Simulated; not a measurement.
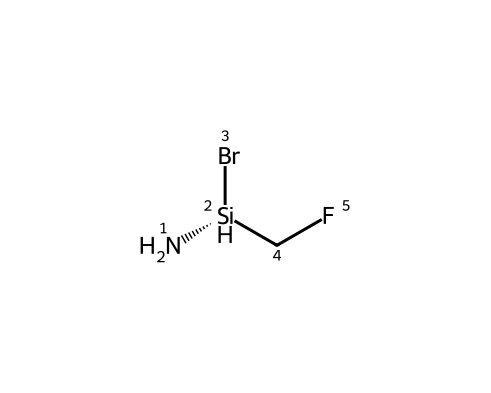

Skeletal drawing with numbered atoms; wedges and dashes mark any stereocentres. The configuration is that of a computed structure (PBE-D4/def2-SVP).

### Give the R/S and E/Z labels.

Si2: R.

Timing: the calculation behind this (10 atoms in its input) needed 14 s of wall time on 4 threads of Arm Neoverse V2. The host was shared, so the time is rough. The program was a development build.
